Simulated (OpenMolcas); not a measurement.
**A workflow on H2S (hydrogen sulfide)**

Aim: a series of 9 runs (HF/3-21G, CASSCF(8,6)/3-21G, CASPT2(8,6)/3-21G, CASPT2[IPEA 0](8,6)/3-21G, SC-NEVPT2(8,6)/3-21G, PC-NEVPT2(8,6)/3-21G, MC-PDFT[tPBE](8,6)/3-21G, MRCI(8,6)/3-21G, and more) of H2S (hydrogen sulfide). 

Program for the calculation: OpenMolcas 26.06.

**1. The structure to begin with**

The species is H2S (3 atoms), meant as a singlet with charge 0. SMILES: `S`. The S1–H3 distance was set to 3.353 Å, away from the relaxed value. At this shape a bond of the SMILES string is far longer than usual.

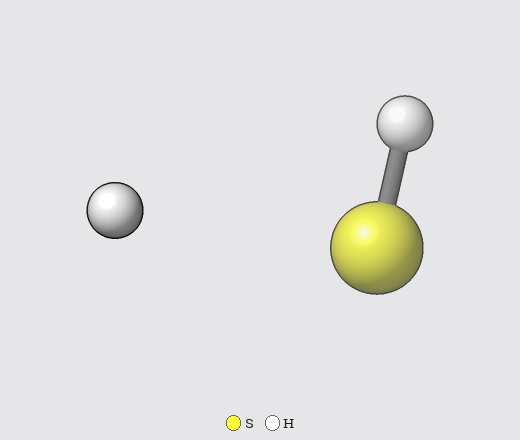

The structure, seen from a chosen angle (sulfur yellow, hydrogen white).

**2. The energy at HF/3-21G (run 1)**

Input file step1.input:

```
* H2S Hartree-Fock

&GATEWAY
  BASLIB=$CurrDir
  COORD
  3
  angstrom
  S        2.128878       0.374161       1.219217
  H        1.731278       1.652461       1.137717
  H       -0.593400      -0.717100      -0.406300
  BASIS=3-21G
  GROUP=NoSym

&SEWARD

&SCF
  PRORBITALS=1 1
```

The basis set 3-21G is read from a file made from the Basis Set Exchange's data (not shown).

Command:

```
$ export MOLCAS_MEM=1860
$ pymolcas step1.input > step1.log
```

What it wrote:

```text
--- Start Module: gateway ---
[...]
--- Stop Module: gateway /rc=_RC_ALL_IS_WELL_ ---
--- Start Module: seward ---
[...]
      Basis functions           17
--- Stop Module: seward /rc=_RC_ALL_IS_WELL_ ---
--- Start Module: scf ---
[...]
       Convergence after  11 Iterations
[...]
::    Total SCF energy                               -396.4666685938
[...]
      Total spin, S                                     0.0000000000
[...]
      Total electronic charge=   18.000000
      Total            charge=   -0.000000
[...]
      Dipole Moment (debye):
      Origin of the operator (angstrom)=    2.0364    0.3797    1.1686
                   X= -1.5376E+00               Y=  8.2586E-01               Z= -7.6172E-01           Total=  1.9043E+00
      Quadrupole Moment (debye*angstrom):
[...]
--- Stop Module: scf /rc=_RC_ALL_IS_WELL_ ---
[...]
```

It took 1.5 s on 1 thread of Arm Neoverse V2, shared host; peak memory 0.37 GiB.

**3. The energy at CASSCF(8,6)/3-21G (run 2)**

Input file step2.input:

```
* H2S CASSCF
&GATEWAY
BASLIB=$CurrDir
COORD
3
angstrom
S        2.128878       0.374161       1.219217
H        1.731278       1.652461       1.137717
H       -0.593400      -0.717100      -0.406300
BASIS=3-21G
GROUP=NoSym
&SEWARD
&RASSCF
FILEORB=$CurrDir/step1.ScfOrb
SPIN=1
NACTEL=8 0 0
INACTIVE=5
RAS2=6
ORBLISTING=Nothing
ORBAPPEAR=Compact
```

The basis set 3-21G is read from a file made from the Basis Set Exchange's data (not shown).

Command:

```
$ export MOLCAS_MEM=1860
$ pymolcas step2.input > step2.log
```

What it wrote:

```text
--- Start Module: gateway ---
[...]
--- Stop Module: gateway /rc=_RC_ALL_IS_WELL_ ---
--- Start Module: seward ---
[...]
      Basis functions           17
--- Stop Module: seward /rc=_RC_ALL_IS_WELL_ ---
--- Start Module: rasscf ---
[...]
      Number of active orbitals                  6
[...]
      Spin quantum number                      0.0
[...]
      Active orbitals                            6
[...]
      Number of CSFs                           105
[...]
      Number of root(s) required                 1
[...]
      Convergence after 10 iterations
[...]
      printout of CI-coefficients larger than  0.05 for root  1
      energy=    -396.636972
      conf/sym  111111     Coeff  Weight
             1  222200  -0.76755 0.58913
             3  222020   0.62777 0.39409
            52  202202   0.09315 0.00868
            54  202022  -0.07660 0.00587
      Natural orbitals and occupation numbers for root  1
      sym 1:   1.998621   1.969838   1.999625   1.198002   0.802098   0.031815
      ************************************************************************************************************************
      *                                                    Final results                                                     *
[...]
::    RASSCF root number  1 Total energy:   -396.63697159
[...]
      Total electronic charge=   18.000000
      Total            charge=   -0.000000
[...]
      Dipole Moment (debye):
      Origin of the operator (angstrom)=    2.0364    0.3797    1.1686
                   X= -4.0190E-01               Y=  1.1763E+00               Z= -9.4946E-02           Total=  1.2467E+00
      Quadrupole Moment (debye*angstrom):
[...]
--- Stop Module: rasscf /rc=_RC_ALL_IS_WELL_ ---
[...]
```

Wall time 1.6 s (1 thread of Arm Neoverse V2, shared host); peak memory 0.37 GiB.

Runs 3 to 8 aren't shown in full; the table further down has their settings and results.

**4. A single-point energy at MRACPF(8,6)/3-21G (run 9)**

Input file step9.inp:

```
* H2S MR-ACPF
>>> EXPORT MOLCAS_PRINT=2
&GATEWAY
BasLib = $CurrDir
Coord
3
angstrom
S        2.128878       0.374161       1.219217
H        1.731278       1.652461       1.137717
H       -0.593400      -0.717100      -0.406300
Basis = 3-21G
Group = NoSym
&SEWARD
&RASSCF
FileOrb = $CurrDir/step2.RasOrb
Spin = 1
Nactel = 8 0 0
Inactive = 5
Ras2 = 6
OrbListing = Nothing
OrbAppear = Compact
&MOTRA
LumOrb
Frozen = 5
&GUGA
Electrons = 8
Spin = 1
Inactive = 0
Active = 6
CIAll = 1
&MRCI
ACPF
```

The basis set 3-21G is read from a file made from the Basis Set Exchange's data (not shown).

Command:

```
$ export MOLCAS_MEM=1860
$ pymolcas step9.inp > step9.log
```

What it wrote:

```text
--- Start Module: gateway ---
[...]
--- Stop Module: gateway /rc=_RC_ALL_IS_WELL_ ---
[...]
      Basis functions           17
[...]
      Number of active orbitals                  6
[...]
      Spin quantum number                      0.0
[...]
      Active orbitals                            6
[...]
      Number of CSFs                           105
[...]
      Number of root(s) required                 1
[...]
      Convergence after  4 iterations
[...]
      printout of CI-coefficients larger than  0.05 for root  1
      energy=    -396.636972
      conf/sym  111111     Coeff  Weight
             1  222200  -0.76755 0.58913
             3  222020   0.62777 0.39409
            52  202202   0.09315 0.00868
            54  202022  -0.07660 0.00587
      Natural orbitals and occupation numbers for root  1
      sym 1:   1.998621   1.969838   1.999625   1.198003   0.802098   0.031815
      ************************************************************************************************************************
      *                                                    Final results                                                     *
[...]
::    RASSCF root number  1 Total energy:   -396.63697159
[...]
      Dipole Moment (debye):
      Origin of the operator (angstrom)=    2.0364    0.3797    1.1686
                   X= -4.0190E-01               Y=  1.1763E+00               Z= -9.4947E-02           Total=  1.2467E+00
      Quadrupole Moment (debye*angstrom):
[...]
       USE THE DEFAULT ACPF G-VALUE GFAC=  0.25000000000000000
[...]
    MR ACPF CALCULATION.
[...]
            REFERENCE CI ENERGY:  -396.63697159
[...]
        ACPF CORRELATION ENERGY:    -0.03231926
                    ACPF ENERGY:  -396.66929085
[...]
      Total electronic charge=   18.000000
      Total            charge=    0.000000
[...]
  ACPF State   1     Total energy:   -396.66929085
[...]
```

Run time: 1.8 s. Hardware: 1 thread of Arm Neoverse V2, shared host; peak memory 0.37 GiB.

**5. Overview of the runs**

| run | level | active rule | inactive | energy (Eh) | dipole moment (D) of the reference | wall time |
| --- | --- | --- | --- | --- | --- | --- |
| 1 | HF/3-21G | – | – | -396.466669 | 1.90 | 1.5 s |
| 2 | CASSCF(8,6)/3-21G | full valence | 5 | -396.636972 | 1.25 | 1.6 s |
| 3 | CASPT2(8,6)/3-21G | full valence | 5 | -396.663715 | 1.25 | 1.6 s |
| 4 | CASPT2[IPEA 0](8,6)/3-21G | full valence | 5 | -396.664273 | 1.25 | 1.6 s |
| 5 | SC-NEVPT2(8,6)/3-21G | full valence | 5 | -396.660603 | 1.25 | 1.7 s |
| 6 | PC-NEVPT2(8,6)/3-21G | full valence | 5 | -396.660888 | 1.25 | 1.6 s |
| 7 | MC-PDFT[tPBE](8,6)/3-21G | full valence | 5 | -397.069133 | 1.25 | 1.9 s |
| 8 | MRCI(8,6)/3-21G | full valence | 5 | -396.668897 | 1.25 | 1.9 s |
| 9 | MRACPF(8,6)/3-21G | full valence | 5 | -396.669291 | 1.25 | 1.8 s |

**6. Outcome**

```
                                                quantity          value
                  run 9, MRACPF(8,6)/3-21G: total energy  -396.66929 Eh
run 9, MRACPF(8,6)/3-21G: dipole moment (CASSCF density)         1.25 D
```

In words: Below the HF energy at the same shape and in the same basis (3-21G): CASSCF(8,6) -170.3 mEh; CASPT2(8,6) -197.0 mEh; CASPT2[IPEA 0](8,6) -197.6 mEh; SC-NEVPT2(8,6) -193.9 mEh; PC-NEVPT2(8,6) -194.2 mEh; MRCI(8,6) -202.2 mEh. Active-space methods hold only the correlation inside their space unless a perturbation or CI step follows. In run 1 a closed-shell determinant meets a far-stretched bond, which it describes badly. All runs together took 15 s, the longest 1.9 s.
